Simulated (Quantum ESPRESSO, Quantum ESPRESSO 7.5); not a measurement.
# PtAl2(111), 3 trilayers against a metal electrode, stepped through the charge of the slab

What law, if any, do the results for PtAl2(111), 3 trilayers against a metal electrode follow against the charge of the slab?

Calculated with Quantum ESPRESSO 7.5; plane-wave DFT, PBE, GBRV ultrasoft pseudopotentials.

The structure was built from a prototype and need not be the compound's stable phase.

## (1) The structure

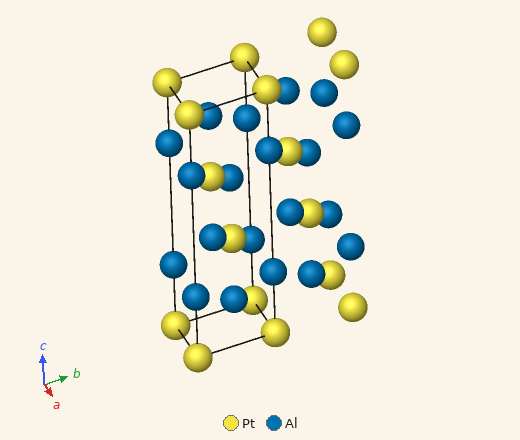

The cell as given, from the side, with the c axis up (platinum yellow, aluminium blue). 1×2×1 cells are drawn. Some periodic images of atoms are drawn too.

Set-up: The slab is relaxed neutral, then held. ESM with bc3: vacuum below and a metal electrode about 6 Å above the top atoms. Cold smearing of 0.02 Ry. Charges are set per cell from the starting area. The slabs take the lattice constants of the bulk relaxed by the same program.

Members 2, 3, 4.5, 6, 7 and 8 took the same steps and show in the table alone.

## (2) Relaxing cell and ions of the reference

The bulk crystal is relaxed in cell and atoms; the members are built on its lattice constants.

Input file ref.vc.in:

```
&control
  prefix = 'ref.vc'
  outdir = './out'
  pseudo_dir = './pseudo'
  nstep = 40
  forc_conv_thr = 0.0003
  calculation = 'vc-relax'
/
&system
  ibrav = 0
  nat = 9
  ntyp = 2
  ecutwfc = 50
  ecutrho = 250
  occupations = 'smearing'
  smearing = 'mv'
  degauss = 0.02
/
&electrons
  conv_thr = 1e-09
  mixing_beta = 0.4
  electron_maxstep = 120
/
&ions
/
&cell
  press_conv_thr = 0.3
/
ATOMIC_SPECIES
  Pt  195.0840  pt_pbe_v1.4.uspp.F.UPF
  Al  26.9815  al_pbe_v1.uspp.F.UPF
CELL_PARAMETERS angstrom
  4.20728534805996 0.00000000000000 0.00000000000000
  -2.10364267402998 3.64361599238998 0.00000000000000
  0.00000000000000 0.00000000000000 10.30570230503482
ATOMIC_POSITIONS crystal
  Pt  0.000000000000 0.000000000000 0.000000000000
  Al  0.333333333333 0.666666666667 0.083333333333
  Al  0.666666666667 0.333333333333 0.916666666667
  Pt  0.333333333333 0.666666666667 0.333333333333
  Al  0.666666666667 0.333333333333 0.416666666667
  Al  0.000000000000 0.000000000000 0.250000000000
  Pt  0.666666666667 0.333333333333 0.666666666667
  Al  0.000000000000 0.000000000000 0.750000000000
  Al  0.333333333333 0.666666666667 0.583333333333
K_POINTS automatic
  11 11 4 0 0 0
```

Run with:

```
$ OMP_NUM_THREADS=1 mpirun -n 4 pw.x -nk 4 -in ref.vc.in > ref.vc.out
```

What it wrote:

```text
Program PWSCF v.7.5 starts
[citation notice left out]

     Parallel version (MPI & OpenMP), running on       4 processor cores
     Number of MPI processes:                 4
     Threads/MPI process:                     1

     MPI processes distributed on     1 nodes
[...]
Current dimensions of program PWSCF are:
     Max number of different atomic species (ntypx) = 10
     Max number of k-points (npk) =  40000
     Max angular momentum in pseudopotentials (lmaxx) =  4
     Found identity + (  0.3333 -0.3333  0.3333) symmetry
     This is a supercell, fractional translations are disabled
     Message from routine setup:
     using ibrav=0 with symmetry is DISCOURAGED, use correct ibrav instead

     K-points division:     npool     =       4
     Subspace diagonalization in iterative solution of the eigenvalue problem:
     a serial algorithm will be used

     G-vector sticks info
     --------------------
     sticks:   dense  smooth     PW     G-vecs:    dense   smooth      PW
     Sum        1075     859    253                70965    50889    7967

     Using Slab Decomposition

     bravais-lattice index     =            0
     lattice parameter (alat)  =       7.9506  a.u.
     unit-cell volume          =    1066.1266 (a.u.)^3
     number of atoms/cell      =            9
     number of atomic types    =            2
     number of electrons       =        66.00
     number of Kohn-Sham states=           40
     kinetic-energy cutoff     =      50.0000  Ry
     charge density cutoff     =     250.0000  Ry
     scf convergence threshold =      1.0E-09
     mixing beta               =       0.4000
     number of iterations used =            8  plain     mixing
     energy convergence thresh.=      1.0E-04
     force convergence thresh. =      3.0E-04
     press convergence thresh. =      3.0E-01
     Exchange-correlation= SLA  PW   PBE  PBE
                           (   1   4   3   4   0   0   0)
     nstep                     =           40

     celldm(1)=   7.950617  celldm(2)=   0.000000  celldm(3)=   0.000000
     celldm(4)=   0.000000  celldm(5)=   0.000000  celldm(6)=   0.000000

     crystal axes: (cart. coord. in units of alat)
               a(1) = (   1.000000   0.000000   0.000000 )
               a(2) = (  -0.500000   0.866025   0.000000 )
               a(3) = (   0.000000   0.000000   2.449490 )

     reciprocal axes: (cart. coord. in units 2 pi/alat)
               b(1) = (  1.000000  0.577350 -0.000000 )
               b(2) = (  0.000000  1.154701  0.000000 )
               b(3) = (  0.000000 -0.000000  0.408248 )

     PseudoPot. # 1 for Pt read from file:
     ./pseudo/pt_pbe_v1.4.uspp.F.UPF
     Pseudo is Ultrasoft + core correction, Zval = 16.0
     Generated by new atomic code, or converted to UPF format
     Using radial grid of  985 points,  6 beta functions with:
                l(1) =   0
                l(2) =   0
                l(3) =   1
                l(4) =   1
                l(5) =   2
                l(6) =   2
     Q(r) pseudized with  8 coefficients,  rinner =    1.300   1.300   1.300
                                                       1.300   1.300

     PseudoPot. # 2 for Al read from file:
     ./pseudo/al_pbe_v1.uspp.F.UPF
     Pseudo is Ultrasoft + core correction, Zval =  3.0
     Generated by new atomic code, or converted to UPF format
     Using radial grid of  893 points,  3 beta functions with:
                l(1) =   0
                l(2) =   1
                l(3) =   2
     Q(r) pseudized with  8 coefficients,  rinner =    0.900   0.900   0.900
                                                       0.900   0.900

     atomic species   valence    mass     pseudopotential
     Pt               16.00   195.08400     Pt( 1.00)
     Al                3.00    26.98150     Al( 1.00)

     12 Sym. Ops., with inversion, found

   Cartesian axes

     site n.     atom                  positions (alat units)
         1        Pt     tau(   1) = (   0.0000000   0.0000000   0.0000000  )
         2        Al     tau(   2) = (  -0.0000000   0.5773503   0.2041241  )
         3        Al     tau(   3) = (   0.5000000   0.2886751   2.2453656  )
         4        Pt     tau(   4) = (  -0.0000000   0.5773503   0.8164966  )
         5        Al     tau(   5) = (   0.5000000   0.2886751   1.0206207  )
         6        Al     tau(   6) = (   0.0000000   0.0000000   0.6123724  )
         7        Pt     tau(   7) = (   0.5000000   0.2886751   1.6329932  )
         8        Al     tau(   8) = (   0.0000000   0.0000000   1.8371173  )
         9        Al     tau(   9) = (  -0.0000000   0.5773503   1.4288690  )

     number of k points=    58  Marzari-Vanderbilt smearing, width (Ry)=  0.0200
                       cart. coord. in units 2pi/alat
        k(    1) = (   0.0000000   0.0000000   0.0000000), wk =   0.0041322
        k(    2) = (   0.0000000   0.0000000   0.1020621), wk =   0.0082645
        k(    3) = (   0.0000000   0.0000000  -0.2041241), wk =   0.0041322
        k(    4) = (   0.0000000   0.1049728   0.0000000), wk =   0.0247934
        k(    5) = (   0.0000000   0.1049728   0.1020621), wk =   0.0247934
        k(    6) = (   0.0000000   0.1049728  -0.2041241), wk =   0.0247934
        k(    7) = (   0.0000000   0.2099456   0.0000000), wk =   0.0247934
        k(    8) = (   0.0000000   0.2099456   0.1020621), wk =   0.0247934
        k(    9) = (   0.0000000   0.2099456  -0.2041241), wk =   0.0247934
        k(   10) = (   0.0000000   0.3149183   0.0000000), wk =   0.0247934
[...]
k(   58) = (  -0.1818182   0.5248639  -0.1020621), wk =   0.0495868

     Dense  grid:    70965 G-vectors     FFT dimensions: (  45,  45, 100)

     Smooth grid:    50889 G-vectors     FFT dimensions: (  36,  36,  90)

     Estimated max dynamical RAM per process >     178.40 MB

     Estimated total dynamical RAM >     661.62 MB

     Initial potential from superposition of free atoms

     starting charge      64.4852, renormalised to      66.0000

     negative rho (up, down):  5.705E-01 0.000E+00
     Starting wfcs are   60 randomized atomic wfcs

     total cpu time spent up to now is        3.7 secs

     per-process dynamical memory:   128.1 Mb

     Self-consistent Calculation

     iteration #  1     ecut=    50.00 Ry     beta= 0.40
     Davidson diagonalization with overlap
     ethr =  1.00E-02,  avg # of iterations =  3.4

     negative rho (up, down):  5.307E-01 0.000E+00

     total cpu time spent up to now is        8.8 secs

     total energy              =    -670.46686039 Ry
[...]
total   stress  (Ry/bohr**3)                   (kbar)     P=       -0.04
  -0.00000046  -0.00000000   0.00000000           -0.07       -0.00        0.00
  -0.00000000  -0.00000046  -0.00000000           -0.00       -0.07       -0.00
   0.00000000   0.00000000   0.00000013            0.00        0.00        0.02

     Energy error            =      3.8E-06 Ry
     Gradient error          =      4.3E-05 Ry/Bohr
     Cell gradient error     =      6.7E-02 kbar

     bfgs converged in   3 scf cycles and   2 bfgs steps
     (criteria: energy <  1.0E-04 Ry, force <  3.0E-04 Ry/Bohr, cell <  3.0E-01 kbar)

     End of BFGS Geometry Optimization

     Final enthalpy           =    -672.9149298075 Ry

     File ./out/ref.vc.bfgs deleted, as requested
Begin final coordinates
     new unit-cell volume =   1063.32431 a.u.^3 (   157.56841 Ang^3 )
     density =      7.87377 g/cm^3

CELL_PARAMETERS (angstrom)
   4.203406216  -0.000000000  -0.000000000
  -2.101703108   3.640256565   0.000000000
  -0.000000000  -0.000000000  10.297594453

ATOMIC_POSITIONS (crystal)
Pt               0.0000000000        0.0000000000        0.0000000000
Al               0.3333333333        0.6666666667        0.0833225569
Al               0.6666666667        0.3333333333        0.9166774431
Pt               0.3333333333        0.6666666667        0.3333345862
Al               0.6666666667        0.3333333333        0.4166539059
Al               0.0000000000       -0.0000000000        0.2500105523
Pt               0.6666666667        0.3333333333        0.6666654138
Al               0.0000000000       -0.0000000000        0.7499894477
Al               0.3333333333        0.6666666667        0.5833460941
End final coordinates

[...]
Final scf calculation at the relaxed structure.
     The G-vectors are recalculated for the final unit cell
     Results may differ from those at the preceding step.

     G-vector sticks info
     --------------------
     sticks:   dense  smooth     PW     G-vecs:    dense   smooth      PW
     Sum        1069     859    253                70741    50769    7967

     Using Slab Decomposition

     bravais-lattice index     =            0
     lattice parameter (alat)  =       7.9506  a.u.
     unit-cell volume          =    1063.3243 (a.u.)^3
     number of atoms/cell      =            9
     number of atomic types    =            2
     number of electrons       =        66.00
     number of Kohn-Sham states=           40
     kinetic-energy cutoff     =      50.0000  Ry
     charge density cutoff     =     250.0000  Ry
     scf convergence threshold =      1.0E-11
     mixing beta               =       0.4000
     number of iterations used =            8  plain     mixing
     press convergence thresh. =      3.0E-01
     Exchange-correlation= SLA  PW   PBE  PBE
                           (   1   4   3   4   0   0   0)

     celldm(1)=   7.950617  celldm(2)=   0.000000  celldm(3)=   0.000000
     celldm(4)=   0.000000  celldm(5)=   0.000000  celldm(6)=   0.000000

     crystal axes: (cart. coord. in units of alat)
               a(1) = (   0.999078  -0.000000  -0.000000 )
               a(2) = (  -0.499539   0.865227   0.000000 )
               a(3) = (  -0.000000  -0.000000   2.447563 )

     reciprocal axes: (cart. coord. in units 2 pi/alat)
               b(1) = (  1.000923  0.577883  0.000000 )
               b(2) = (  0.000000  1.155766  0.000000 )
               b(3) = (  0.000000 -0.000000  0.408570 )

     PseudoPot. # 1 for Pt read from file:
     ./pseudo/pt_pbe_v1.4.uspp.F.UPF
     Pseudo is Ultrasoft + core correction, Zval = 16.0
     Generated by new atomic code, or converted to UPF format
     Using radial grid of  985 points,  6 beta functions with:
                l(1) =   0
                l(2) =   0
                l(3) =   1
                l(4) =   1
                l(5) =   2
                l(6) =   2
     Q(r) pseudized with  8 coefficients,  rinner =    1.300   1.300   1.300
                                                       1.300   1.300

     PseudoPot. # 2 for Al read from file:
     ./pseudo/al_pbe_v1.uspp.F.UPF
     Pseudo is Ultrasoft + core correction, Zval =  3.0
     Generated by new atomic code, or converted to UPF format
     Using radial grid of  893 points,  3 beta functions with:
                l(1) =   0
                l(2) =   1
                l(3) =   2
     Q(r) pseudized with  8 coefficients,  rinner =    0.900   0.900   0.900
                                                       0.900   0.900

     atomic species   valence    mass     pseudopotential
     Pt               16.00   195.08400     Pt( 1.00)
     Al                3.00    26.98150     Al( 1.00)

     12 Sym. Ops., with inversion, found

   Cartesian axes

     site n.     atom                  positions (alat units)
         1        Pt     tau(   1) = (  -0.0000000   0.0000000   0.0000000  )
         2        Al     tau(   2) = (  -0.0000000   0.5768180   0.2039372  )
         3        Al     tau(   3) = (   0.4995390   0.2884090   2.2436255  )
         4        Pt     tau(   4) = (  -0.0000000   0.5768180   0.8158573  )
         5        Al     tau(   5) = (   0.4995390   0.2884090   1.0197865  )
         6        Al     tau(   6) = (   0.0000000  -0.0000000   0.6119165  )
         7        Pt     tau(   7) = (   0.4995390   0.2884090   1.6317054  )
         8        Al     tau(   8) = (   0.0000000  -0.0000000   1.8356462  )
         9        Al     tau(   9) = (  -0.0000000   0.5768180   1.4277761  )

     number of k points=    58  Marzari-Vanderbilt smearing, width (Ry)=  0.0200
                       cart. coord. in units 2pi/alat
        k(    1) = (   0.0000000   0.0000000   0.0000000), wk =   0.0041322
        k(    2) = (   0.0000000  -0.0000000   0.1021424), wk =   0.0082645
        k(    3) = (  -0.0000000   0.0000000  -0.2042849), wk =   0.0041322
        k(    4) = (   0.0000000   0.1050697   0.0000000), wk =   0.0247934
        k(    5) = (   0.0000000   0.1050697   0.1021424), wk =   0.0247934
        k(    6) = (   0.0000000   0.1050697  -0.2042849), wk =   0.0247934
        k(    7) = (   0.0000000   0.2101393   0.0000000), wk =   0.0247934
        k(    8) = (   0.0000000   0.2101393   0.1021424), wk =   0.0247934
        k(    9) = (   0.0000000   0.2101393  -0.2042849), wk =   0.0247934
        k(   10) = (   0.0000000   0.3152090   0.0000000), wk =   0.0247934
[...]
k(   58) = (  -0.1819860   0.5253483  -0.1021424), wk =   0.0495868

     Dense  grid:    70741 G-vectors     FFT dimensions: (  40,  40, 100)

     Smooth grid:    50769 G-vectors     FFT dimensions: (  36,  36,  90)

     Estimated max dynamical RAM per process >     176.10 MB

     Estimated total dynamical RAM >     652.57 MB

     Initial potential from superposition of free atoms

     starting charge      64.4852, renormalised to      66.0000

     negative rho (up, down):  5.564E-01 0.000E+00
     Starting wfcs are   60 randomized atomic wfcs

     total cpu time spent up to now is      151.9 secs

     per-process dynamical memory:   124.2 Mb

     Self-consistent Calculation

     iteration #  1     ecut=    50.00 Ry     beta= 0.40
     Davidson diagonalization with overlap
     c_bands:  1 eigenvalues not converged
     c_bands:  1 eigenvalues not converged
     c_bands:  1 eigenvalues not converged
     c_bands:  1 eigenvalues not converged
     c_bands:  1 eigenvalues not converged
     c_bands:  1 eigenvalues not converged
     c_bands:  1 eigenvalues not converged
     c_bands:  1 eigenvalues not converged
     ethr =  1.00E-06,  avg # of iterations = 18.1

     negative rho (up, down):  5.161E-01 0.000E+00

     total cpu time spent up to now is      167.0 secs

     total energy              =    -670.14943327 Ry
     estimated scf accuracy    <       7.42174625 Ry

[...]
iteration #  8     ecut=    50.00 Ry     beta= 0.40
[...]
negative rho (up, down):  5.131E-01 0.000E+00

[...]
[key lines of the parts left out:]
total energy              =    -672.91483866 Ry
the Fermi energy is    10.8649 ev
convergence has been achieved in   9 iterations
```

It took 3.9 min on 4 MPI ranks of Intel Xeon Platinum 8488C (Sapphire Rapids), shared host; peak memory 0.76 GiB.

Little changed from the start: no atom moved by 0.005 Å and no cell edge by 0.1 %.

 The last row is no step: it is a fresh SCF in the final cell with a new plane-wave basis, +0 meV from the row before.

Read from the output:

```
free energy  : -9155.4739 eV
Fermi energy : 10.86 eV
```

(Continued in part 2 of 4.)

[Logs are printed without paths, hosts, clocks, repeated set-up lines and the standing remarks that a program may print on its own settings, such as how far it seeks lower states.]

[Hosts, paths, dates, database ids (printed as entryN), source tags and the programs' standing remarks are cut or masked in the printed files.]

[Maps of the electrostatic potential energy from the unnamed code leave out the sawtooth potential of an applied field or a dipole correction, so their vacuum need not be flat; planar profiles and work functions include it.]
